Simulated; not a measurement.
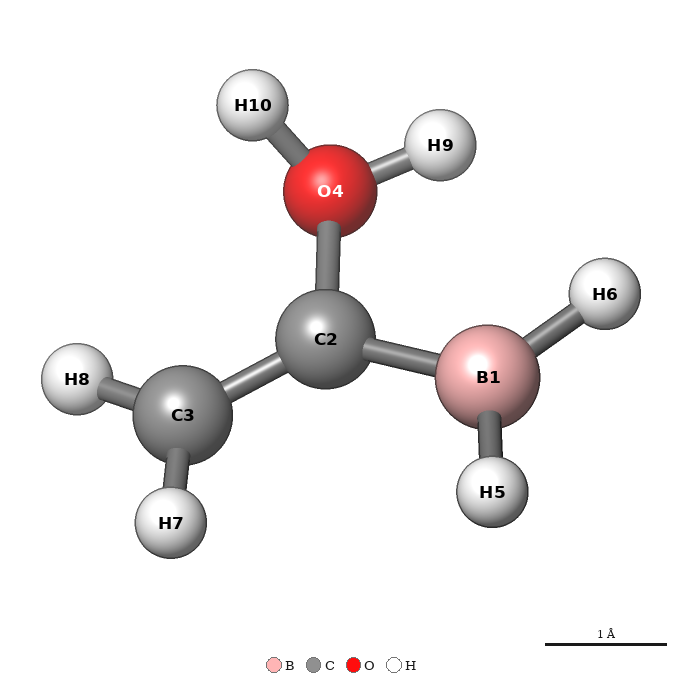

The atoms are numbered. State: charge +1, singlet. Computed geometry: PBE-D4/def2-SVP optimisation. No frequency run is at hand to confirm it as a minimum.

Give these bond angles: C2–B1–H5, C2–B1–H6, B1–C2–C3, B1–C2–O4, C3–C2–O4, C2–C3–H7, C2–C3–H8, C2–O4–H9, C2–O4–H10.

```json
{"angle": "C2–B1–H5", "degrees": "117.7"}
{"angle": "C2–B1–H6", "degrees": "119.8"}
{"angle": "B1–C2–C3", "degrees": "132.2"}
{"angle": "B1–C2–O4", "degrees": "114.2"}
{"angle": "C3–C2–O4", "degrees": "113.4"}
{"angle": "C2–C3–H7", "degrees": "117.3"}
{"angle": "C2–C3–H8", "degrees": "124.9"}
{"angle": "C2–O4–H9", "degrees": "110.6"}
{"angle": "C2–O4–H10", "degrees": "114.9"}
```

The run behind this (10 atoms in its input) took 18 s on 2 threads of AMD EPYC 7B13. The host was shared with other jobs. The program was a development build.
